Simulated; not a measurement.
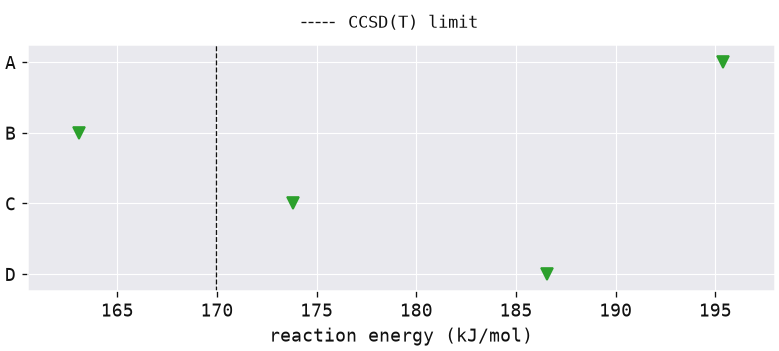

Electronic reaction energy of CH₅BO₂ (COBO) + CH₅B (BC) → CH₆B₂O (CBBO) + CH₄O (CO) (SMILES in brackets) at several levels (functionals in def2-TZVPP unless a basis is named), isolated molecules at PBE0-D4 triple-zeta geometries, minima by their frequencies, no zero-point or thermal terms. The line is frozen-core CCSD(T) at the basis limit (MP2 extrapolated from triple and quadruple zeta, plus CCSD(T) less MP2 in a smaller set). The distance of MP2/def2-SVP to the limit includes basis error.

The letters stand for HF/def2-TZVPP, HSE06-D4, MP2/def2-SVP and ωB97M-V. Which is which?

A: MP2/def2-SVP (195.4 kJ/mol); B: HSE06-D4 (163.1 kJ/mol); C: ωB97M-V (173.8 kJ/mol); D: HF/def2-TZVPP (186.6 kJ/mol).

Known limits of this run: one conformer of each flexible molecule.
